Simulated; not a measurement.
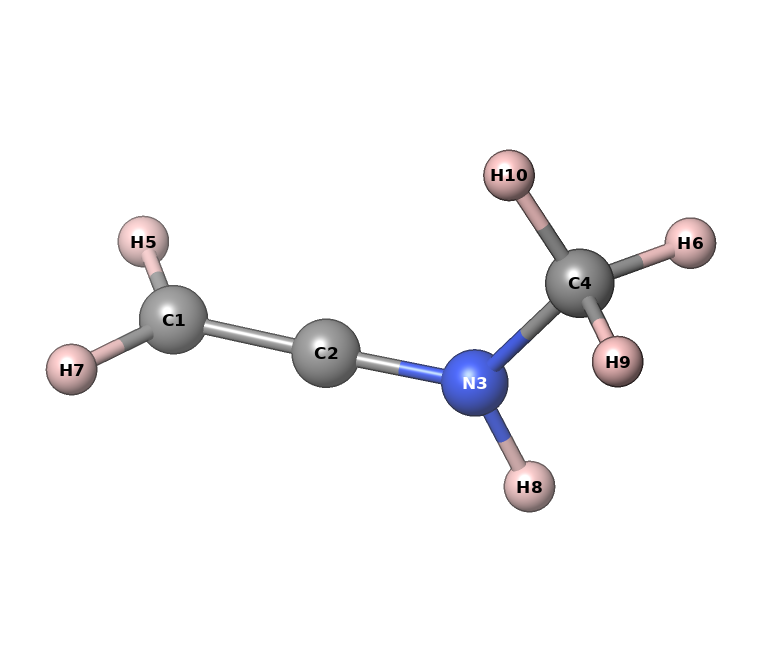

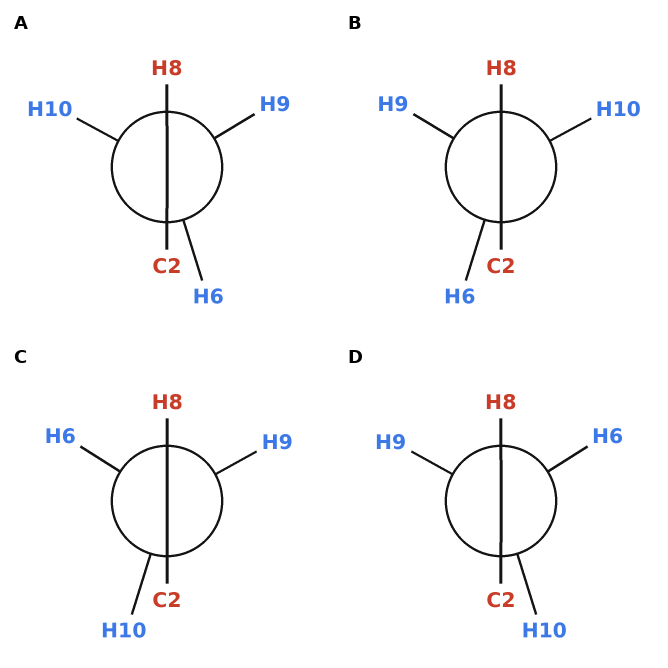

Depth is shown by fading: the farther an atom, the more it takes the colour of the background. Bonds that would overlap in a projection are set slightly apart. The species has charge +1 and is a spin singlet. The geometry was computed by an optimisation with PBE-D4/def2-SVP. No frequency run is at hand to confirm it as a minimum.

Which Newman projection shows the view along N3–C4, with N3 in front?

D. The torsion angle C2–N3–C4–H6 is −122°, anticlinal.

The run behind this (10 atoms in its input) took 29 s on 2 threads of Arm Neoverse V2. The host was shared with other jobs. The program was a development build.
